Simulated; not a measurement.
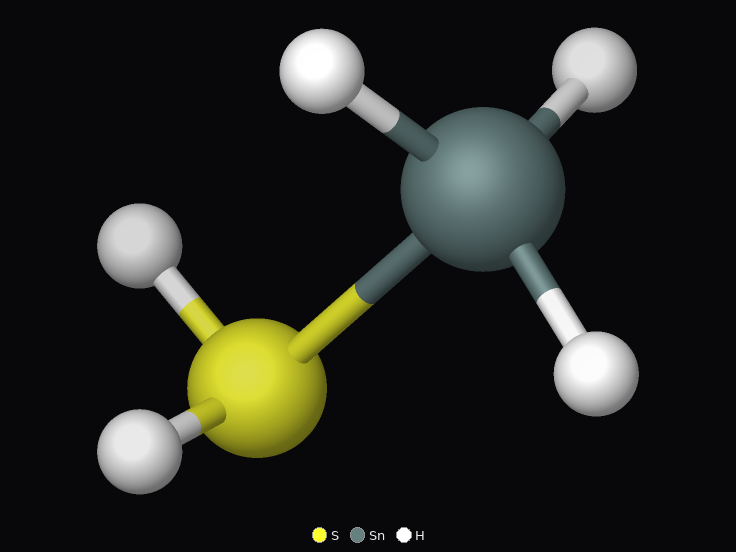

Charge +1, singlet. The computed structure is the end point of a PBE0-D4/def2-TZVP optimisation. No frequency run is at hand to confirm it as a minimum. Level of theory: RKS PBE-D4/def2-TZVPP, core potentials on Sn.

### Estimate the dispersion correction.

−9.8 kJ/mol.

Run time: the PBE-D4/def2-TZVPP run behind this (7 atoms in its input) needed 1.3 s of wall time on 2 threads of Intel Xeon at 2.8 GHz. The host was shared, so the time is rough. The program was a development build.
